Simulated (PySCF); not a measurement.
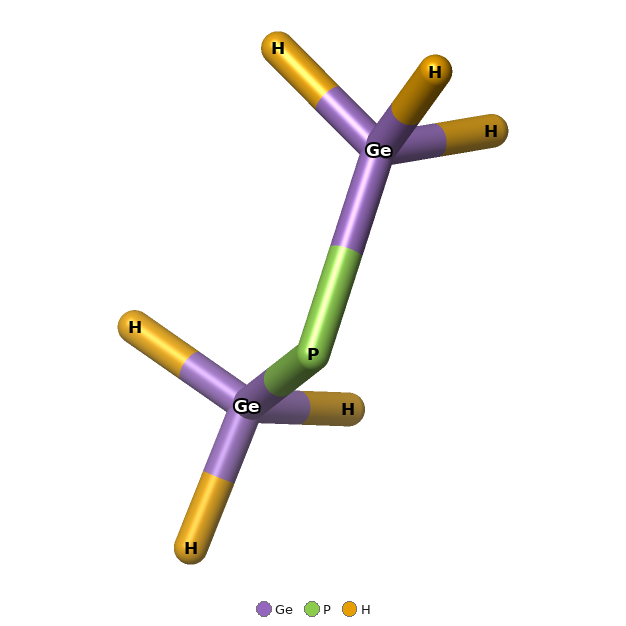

The species has charge −1 and is a spin singlet. Computed geometry: GFN2-xTB optimisation. No frequency run is at hand to confirm it as a minimum. Properties computed with B3LYP/def2-SVPD, gas phase (PySCF 2.14.0).

What does the calculation give?

The species is Ge₂H₆P⁻ (`[GeH3][P-][GeH3]`).
- HOMO energy (Kohn–Sham orbital): −0.47 eV
- mean static polarisability: 116.9 bohr³

The geometry is semi-empirical. Around Ge, P such bond lengths and angles can be off by a tenth of an ångström or more and by several degrees, and values that hang on the shape move with them.

Run time: the TDDFT B3LYP/def2-SVPD run behind this (9 atoms in its input) took 23 s (wall time) on one thread of Arm Neoverse N1, with a peak memory of 0.61 GiB. The host was shared with other jobs.
